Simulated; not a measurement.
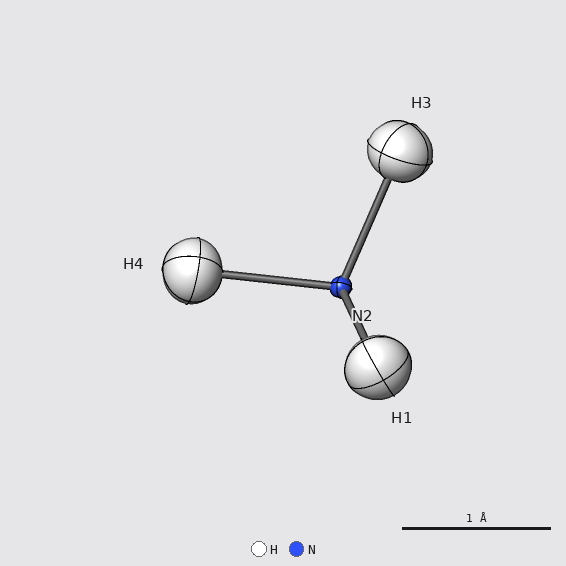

Displacement ellipsoids at the 50 % level, enlarged 2 times, from the internal vibrations of the free molecule (harmonic, no overall translation or rotation; no half-axis is drawn under 0.075 Å). Vibrations computed with RKS PBE0-D4/def2-TZVP. Temperature: 298 K.

Give the displacement parameters, one line for each set of equivalent atoms.

```csv
atom,U_eq (Å²),rms amplitudes (Å)
"H1, H3, H4",0.0051,"0.066, 0.074, 0.074"
N2,0.00011,"0.008, 0.008, 0.014"
```

Run time: the PBE0-D4/def2-TZVP vibrational analysis behind this (4 atoms in its input) took 2 s (wall time) on 8 threads of Arm Neoverse V2. The host was shared with other jobs. The program was a development build.
